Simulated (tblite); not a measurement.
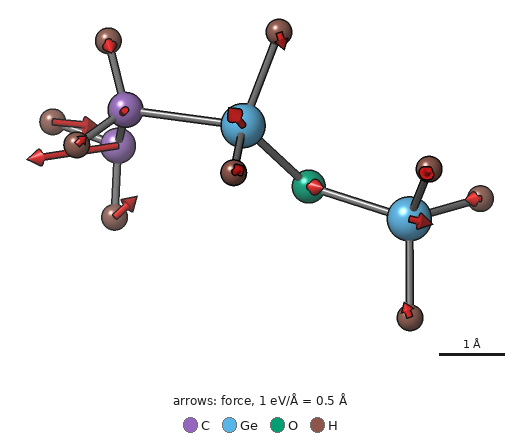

Starting geometry of C₂H₉Ge₂O (multiplicity 2) with the computed forces as red arrows. A ball-and-stick model, seen from a free direction.

The calculation used GFN2-xTB geometry optimisation, gas phase (tblite). 

### Is this structure relaxed? If not, where do the atoms go?

It isn't relaxed: the largest force vector, on a C atom, is 3.19 eV/Å. The final displacements have little in common with the starting forces (cosine between the two patterns 0.23). The largest move after the best rigid fit is that of an H atom, 1.87 Å. Largest moves by element: H 1.87 Å, O 1.60 Å, Ge 0.84 Å, C 0.79 Å. Some distances before and after: C–Ge 1.961 → 2.082 Å, C–C 1.525 → 1.438 Å, Ge–H 1.565 → 1.497 Å, C–H 1.133 → 1.074 Å. Bond angles that change, for instance: Ge–O–Ge 114.0° → 140.6°, C–C–H 104.4° → 120.8°, C–Ge–H 106.5° → 119.9°. Among other motions, groups turn about Ge–O by about 175°, Ge–O by about 160°, C–Ge by about 40°. Over 135 geometry steps the energy falls by 1.173 eV. The run took 0.83 s on 1 thread of Arm Neoverse V1, on a shared host.
